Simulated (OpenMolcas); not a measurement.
**ZrO2 (SMILES [O]=[Zr]=[O]): an attempt with OpenMolcas**

Wanted: the excited states of ZrO2.

The calculation is run with OpenMolcas 26.06.

## (1) The system as given

The species is ZrO2 (3 atoms), meant as a singlet with charge 0. As SMILES, `[O]=[Zr]=[O]`. Geometry: relaxed at PBE0-D4/def2-TZVP.

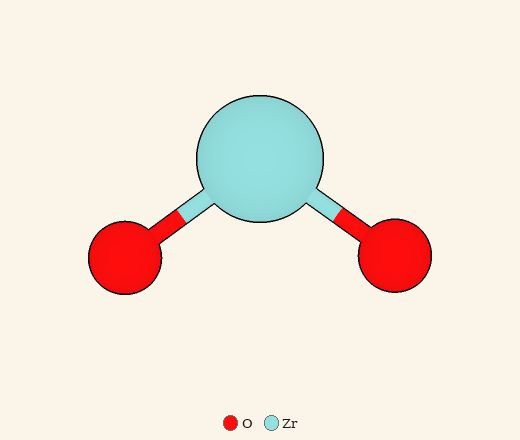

The structure, seen from a chosen angle (oxygen red, zirconium light teal).

## (2) The run

The input, mol.xyz:

```xyz
3

O      0.654500     1.252500     0.388400
Zr     0.348500    -0.481700     0.351800
O     -1.003000    -0.770800    -0.740100
```

The input, step9.input:

```
* O2Zr CASPT2
&GATEWAY
Coord
mol.xyz
Basis
ANO-RCC-VDZP
Group
NoSym
RICD
&SEWARD
&RASSCF
FileOrb
$CurrDir/step2.RasOrb
Spin
1
Nactel
3 0 0
Inactive
26
Ras2
4
CIRoot
3 3 1
OrbListing
Nothing
&CASPT2
Multistate
all
```

Launch:

```bash
$ export MOLCAS_MEM=1860
$ pymolcas step9.input > step9.log
```

What it wrote:

```text
--- Start Module: gateway ---

                                              &GATEWAY

                       available to each process: 1.9 GB of memory, 1 thread

++    Symmetry information:
      ---------------------

                    Character Table for C1

                             E
                    a        1  x, y, xy, Rz, z, xz, Ry, yz, Rx, I
--

++    Basis set information:
      ----------------------

      Basis set label: O.ANO-RCC...3S2P1D.

      Electronic valence basis set:
      ------------------
      Associated Effective Charge   8.000000 au
      Associated Actual Charge      8.000000 au
      Nuclear Model: Point charge

      Shell  nPrim  nBasis  Cartesian Spherical Contaminant
         s      14       3        X
         p       9       2        X
         d       4       1                 X

      Basis set label: ZR.ANO-RCC...6S5P3D1F.

      Electronic valence basis set:
      ------------------
      Associated Effective Charge  40.000000 au
      Associated Actual Charge     40.000000 au
      Nuclear Model: Point charge

      Shell  nPrim  nBasis  Cartesian Spherical Contaminant
         s      21       6        X
         p      18       5        X
         d      13       3                 X
         f       6       1                 X

      Basis set label: O.ANO-RCC...3S2P1D.

[... 69 lines left out ...]
                  Atomic mean-field integrals
                  RI decomposed two-electron repulsion integrals stored Cholesky style
                   - acCD auxiliary basis
                   - CD Threshold:   1.00E-04

                   Integrals are discarded if absolute value <: 1.00E-14
                   Integral cutoff threshold is set to       <: 1.00E-16

            Nuclear Potential Energy            204.16821773 au

      Basis set specifications :
      Symmetry species         a
      Basis functions           71

--- Stop Module: seward /rc=_RC_ALL_IS_WELL_ ---
--- Module seward spent 4 seconds ---

--- Start Module: rasscf ---

                                              &RASSCF

                       available to each process: 1.9 GB of memory, 1 thread

 ******************** ERROR *********************
 ###############################################################################
 ###    ERROR: No such wave function.                                        ###
 ###############################################################################
 The following combined specifications are wrong.
 Nr of active electrons NACTEL=   3
 Nr of active orbitals     NAC=   4
 Spin degeneracy         ISPIN=   1
 There can be no such wave function.
 ************************************************
--- Stop Module: rasscf /rc=_RC_INPUT_ERROR_ ---

.####################.
.# User input error #.
.####################.

    Timing: Wall=14.93 User=13.66 System=1.22
```

Wall time 15 s (1 thread of Intel Xeon Platinum 8259CL at 2.50GHz (Skylake/Cascade Lake), shared host); peak memory 0.32 GiB.

## (3) Diagnosis

The job stopped with an error part of the way.

The telling line is `ERROR: No such wave function.`. The fault: wrong electron count.
